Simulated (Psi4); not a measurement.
# C2H6S2 (dimethyl disulfide): HF/cc-pVDZ

What is the vertical singlet–triplet gap of C2H6S2 (dimethyl disulfide) at HF/cc-pVDZ? 

Program for the calculation: Psi4 1.11.

2 further runs of the same task are left out: 2 set aside as unsound or not needed.

### 1 Starting point

C2H6S2 has 10 atoms, charge 0, and is taken as a singlet. As SMILES, `CSSC`. The coordinates come from a PBE0-D4/def2-TZVP relaxation. This is one conformer, not always the lowest.

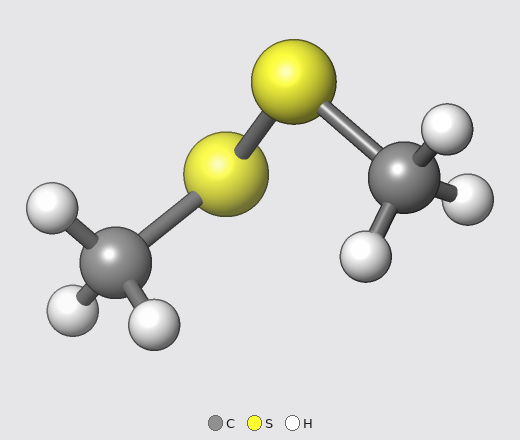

Viewed from a chosen angle; carbon grey, sulfur yellow, hydrogen white.

### 2 Energy and forces at HF/cc-pVDZ

input.json

```json
{
  "schema_name": "qcschema_input",
  "schema_version": 1,
  "molecule": {
    "schema_name": "qcschema_molecule",
    "schema_version": 2,
    "symbols": ["C", "S", "S", "C", "H", "H", "H", "H", "H", "H"],
    "geometry": [-1.98666907, 2.83799069, -0.59942113, 1.39915322, 2.56379143, -0.29082885, 1.82887694, -0.22620022, 2.29960772, 1.72947735, -3.07004906, 0.41933023, -2.80699919, 1.12476499, -1.39537377, -2.84611652, 3.26261215, 1.22208588, -2.32190649, 4.40778619, -1.89785195, 2.07076189, -4.63474229, 1.72229639, -0.11602918, -3.3223275, -0.45958139, 3.20610934, -3.04038036, -1.01440498],
    "molecular_charge": 0,
    "molecular_multiplicity": 1,
    "fix_symmetry": "c1"
  },
  "driver": "gradient",
  "model": {
    "method": "scf",
    "basis": "cc-pVDZ"
  },
  "keywords": {
    "puream": true,
    "e_convergence": 1e-09,
    "d_convergence": 1e-08,
    "scf_type": "pk",
    "scf_properties": ["DIPOLE", "WIBERG_LOWDIN_INDICES", "QUADRUPOLE"]
  }
}
```

The run is started by

```
$ psi4 --qcschema input.json -n 1 --memory 1600MB
```

stdout:

```text
[...]
  Running in c1 symmetry.
[...]
  Nuclear repulsion =  223.208565161918358
[...]
  Multiplicity = 1
[...]
  Nalpha       = 25
  Nbeta        = 25
[...]
    Number of basis functions: 94
[...]
   @RHF iter   1:  -874.21779864010114   -4.39840e-01   3.35062e-03 DIIS/ADIIS
[...]
   @RHF iter  10:  -874.29229493273670   -1.76215e-11   9.16833e-09 DIIS
[...]
    Orbital Energies [Eh]
    ---------------------
    Doubly Occupied:
       1A    -91.964709     2A    -91.964703     3A    -11.263543
       4A    -11.263541     5A     -8.968189     6A     -8.968006
       7A     -6.650226     8A     -6.649846     9A     -6.647947
      10A     -6.647866    11A     -6.645787    12A     -6.645783
      13A     -1.091262    14A     -1.011125    15A     -0.905493
      16A     -0.783248    17A     -0.610264    18A     -0.598292
      19A     -0.595804    20A     -0.578023    21A     -0.531654
      22A     -0.488885    23A     -0.436784    24A     -0.354569
      25A     -0.346322
[...]
  @RHF Final Energy:  -874.29229493273670
   => Energetics <=
    Nuclear Repulsion Energy =            223.2085651619183579
    One-Electron Energy =               -1649.7779735863180122
    Two-Electron Energy =                 552.2771134916629308
    Total Energy =                       -874.2922949327366950
[...]
 Multipole Moments:
 ------------------------------------------------------------------------------------
     Multipole            Electronic (a.u.)      Nuclear  (a.u.)        Total (a.u.)
 ------------------------------------------------------------------------------------
 L = 1.  Multiply by 2.5417464519 to convert [e a0] to [Debye]
 Dipole X            :          3.8332607           -4.4607244           -0.6274637
 Dipole Y            :          2.8263064           -3.2889335           -0.4626271
 Dipole Z            :          2.4073187           -2.8013943           -0.3940756
 Magnitude           :                                                    0.8735159
 L = 2.  Multiply by 1.3450342976 to convert [e a0^2] to [Debye ang]
 Quadrupole XX       :       -147.5005776          118.0868329          -29.4137446
 Quadrupole XY       :         86.2374024          -88.2303169           -1.9929145
[...]
  -Total Gradient:
     Atom            X                  Y                   Z
    ------   -----------------  -----------------  -----------------
       1        0.006728197963    -0.000967771675     0.000620856428
       2       -0.004676097325    -0.011884080520     0.011402189856
       3       -0.001810964852     0.007072812553    -0.015505013923
       4       -0.000074161614     0.005874143216     0.003576247705
       5        0.000008600038    -0.000796318602    -0.000552888455
       6       -0.000035329786     0.000350094995     0.000918509983
       7       -0.000207421773     0.000907716837    -0.000728268261
       8        0.000197211804    -0.000898378016     0.000724305309
       9       -0.000997583978     0.000081327594    -0.000052044421
      10        0.000867549522     0.000260453617    -0.000403894228
[...]
```

It took 26 s on 1 thread of Intel Xeon 6975P-C (Granite Rapids), shared host; peak memory 0.44 GiB.

### 3 The triplet at the same level

job.in

```
memory 1.6 GB

molecule geom {
  0 3
  C
  S 1 R2
  S 2 R3 1 A3
  C 3 R4 2 A4 1 D4
  H 1 R5 2 A5 3 D5
  H 1 R6 5 A6 2 D6
  H 1 R7 6 A7 5 D7
  H 4 R8 3 A8 2 D8
  H 4 R9 8 A9 3 D9
  H 4 R10 9 A10 8 D10

  R2 = 1.804968
  R3 = 2.027452
  A3 = 103.35867
  R4 = 1.804859
  A4 = 103.36621
  D4 = 86.05108
  R5 = 1.089851
  A5 = 111.31384
  D5 = -64.95089
  R6 = 1.089237
  A6 = 110.32211
  D6 = -123.11125
  R7 = 1.092538
  A7 = 109.38333
  D7 = 119.83002
  R8 = 1.092525
  A8 = 106.21137
  D8 = 176.61201
  R9 = 1.089903
  A9 = 108.94166
  D9 = -120.00022
  R10 = 1.089247
  A10 = 110.32405
  D10 = 120.08877
  units angstrom
  symmetry c1
}

set globals {
  basis         cc-pVDZ
  reference     uhf
  puream        true
  e_convergence 1e-09
  d_convergence 1e-08
  scf_type      pk
  maxiter       200
}

E, wfn = gradient('scf', return_wfn=True)
oeprop(wfn, 'MAYER_INDICES', 'LOWDIN_CHARGES', 'DIPOLE')
```

The run is started by

```
$ psi4 -n 1 job.in job.out
```

job.out, shortened:

```text
[...]
  Running in c1 symmetry.
[...]
  Nuclear repulsion =  223.208545354294785
[...]
  Multiplicity = 3
[...]
  Nalpha       = 26
  Nbeta        = 24
[...]
    Number of basis functions: 94
[...]
   @UHF iter   1:  -874.03298528900905   -2.55028e-01   3.29762e-03 DIIS/ADIIS
[...]
   @UHF iter  23:  -874.11905899489705   -1.26192e-11   8.14169e-09 DIIS
[...]
   @S^2 Observed:                2.032619288E+00
[...]
  @UHF Final Energy:  -874.11905899489705
   => Energetics <=
    Nuclear Repulsion Energy =            223.2085453542947846
    One-Electron Energy =               -1649.8069008781105822
    Two-Electron Energy =                 552.4792965289187805
    Total Energy =                       -874.1190589948970455
  UHF NO Occupations:
  HONO-2 :   24  A 1.9912343
  HONO-1 :   25  A 1.0000000
[...]
  -Total Gradient:
     Atom            X                  Y                   Z
    ------   -----------------  -----------------  -----------------
       1       -0.016534957127    -0.013907378659     0.007707333892
       2        0.020235748269    -0.156456888152     0.033944194818
       3        0.001767327451     0.151004587174    -0.056841597613
       4       -0.003186195038     0.018791313240     0.012848166983
       5        0.000814912058     0.002043260393     0.002194808974
       6       -0.000379594991     0.001186799717    -0.004653783542
       7        0.000269468419     0.004592089271     0.003636456662
       8       -0.004613437825    -0.003510302906     0.000867769064
       9       -0.002646611661    -0.001596932373    -0.000307223378
      10        0.004273340446    -0.002146547707     0.000603874137
[...]
 Multipole Moments:
 ------------------------------------------------------------------------------------
     Multipole            Electronic (a.u.)      Nuclear  (a.u.)        Total (a.u.)
 ------------------------------------------------------------------------------------
 L = 1.  Multiply by 2.5417464519 to convert [e a0] to [Debye]
 Dipole X            :         -3.5350598            4.2369350            0.7018752
 Dipole Y            :          0.8756860           -1.0495484           -0.1738623
 Dipole Z            :          3.6852857           -4.4169881           -0.7317025
 Magnitude           :                                                    1.0287105
[...]
```

It took 24 s on 1 thread of Intel Xeon 6975P-C (Granite Rapids), shared host; peak memory 0.42 GiB.

### 4 Results

At HF/cc-pVDZ:

| quantity | value |
| --- | --- |
| singlet: total energy | -874.29229 Eh |
| singlet: dipole moment | 2.22 D |
| singlet: HOMO energy | -9.42 eV |
| singlet: LUMO energy | 4.08 eV |
| singlet: HOMO–LUMO gap | 13.50 eV |
| singlet: largest force on an atom | 0.881 eV/Å |
| triplet: total energy | -874.11906 Eh |
| triplet: dipole moment | 2.61 D |
| triplet: HOMO energy (highest over α and β) | -4.79 eV |
| triplet: LUMO energy (lowest over α and β) | -0.49 eV |
| triplet: ⟨S²⟩ | 2.033 |
| triplet: largest force on an atom | 8.298 eV/Å |
| vertical energy of the triplet above the singlet | 4.714 eV |

At this shape the triplet lies 4.71 eV (109 kcal/mol) above the singlet. The largest force (singlet) is 0.88 eV/Å: the shape isn't a stationary point for this species at this level.
